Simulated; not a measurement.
# Ag/LiH/VN, plane by plane

A film of LiH between Ag and VN, with empty space beyond the electrodes. The atoms were relaxed with PBE.

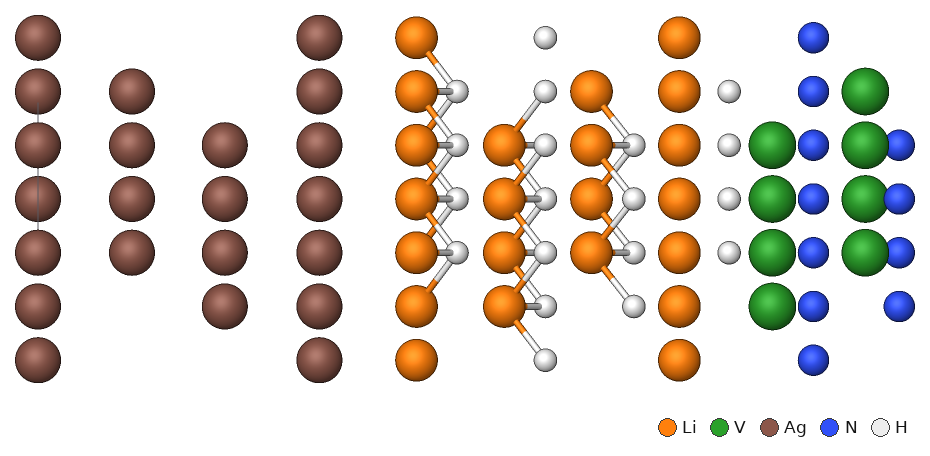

LiH has the rock-salt structure here. Left to right the picture shows four planes of Ag, eight planes that each hold Li or H, and four planes of VN. From its first to its last plane the LiH film measures 8.24 Å. Next to it the electrodes' nearest planes stand 2.56 Å away on the left and 1.14 Å on the right. To share one net in the plane, the materials are stretched (+) or compressed (−) along the interface: Ag by −3.4 % and VN by −2.7 %.

| plane | atoms | distance to the next (Å) |
| --- | --- | --- |
| 1 | 1 Ag | 2.48 |
| 2 | 1 Ag | 2.45 |
| 3 | 1 Ag | 2.50 |
| 4 | 1 Ag | 2.56 |
| 5 | 1 Li | 1.07 |
| 6 | 1 H | 1.25 |
| 7 | 1 Li | 1.08 |
| 8 | 1 H | 1.22 |
| 9 | 1 Li | 1.12 |
| 10 | 1 H | 1.20 |
| 11 | 1 Li | 1.31 |
| 12 | 1 H | 1.14 |
| 13 | 1 V | 1.08 |
| 14 | 1 N | 1.37 |
| 15 | 1 V | 0.90 |
| 16 | 1 N |  |

Run time: 18 s on 8 threads of Arm Neoverse V2, shared host (relaxation of atoms, PBE, Li2VAg2H2N, 16 atoms, k-mesh 12×12×1, cutoff 420 eV).
